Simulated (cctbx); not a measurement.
# What bonding does to the structure factors of TiRh₃

TiRh₃ in the cubic space group Pm3̄m; a = 3.855 Å. Static structure factors of the conventional cell, from a density by PBE in GPAW (a 450 eV cutoff and 6 × 6 × 6 k-points), are set against those of free spherical atoms at the same places. The cell and the atoms were relaxed with PBE first.

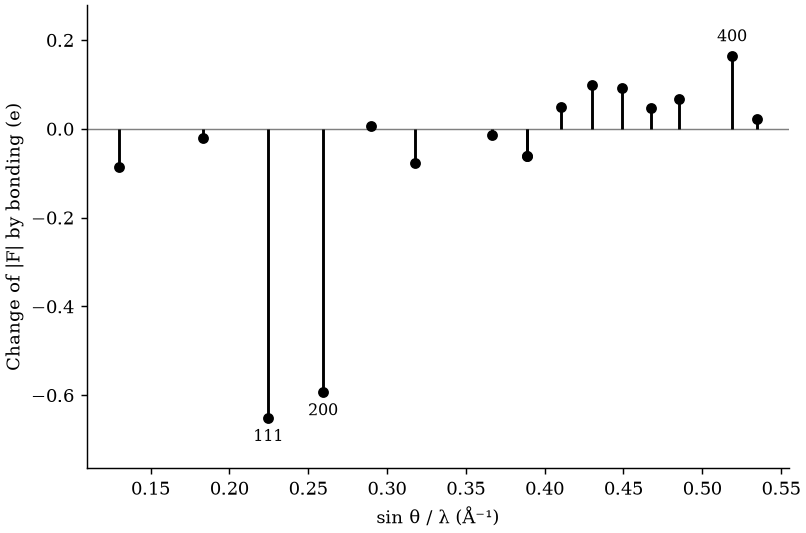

Among the reflections shown the largest change is on 111: |F| goes from 119.11 to 118.46 e, a change of −0.5 %. Past 0.37 Å⁻¹ no reflection shown changes by more than 0.17 e. The outer electrons, which bonding moves, are spread out in space, so they scatter to low angles; the compact cores rule the rest.

The structure is taken as given: this run doesn't tell whether it is the form that the compound takes at room conditions.

Unless a measurement is named, the values are calculated.

Wall times in the study that this comes from, which may hold more runs than are used here (TiRh3), on shared hosts:

| program | run | level | atoms | k-mesh | cutoff | hardware | wall time |
| --- | --- | --- | --- | --- | --- | --- | --- |
| GPAW | SCF and density | PBE | 4 | 6×6×6 | 450 eV | 4 MPI ranks of Arm Neoverse N1 | 22 s |
| cctbx | structure factors | – | – | – | – | 1 thread of Arm Neoverse N1 | 0.52 s |

Each time is that of one step. Some steps read the files of earlier runs, which need not all be listed here.
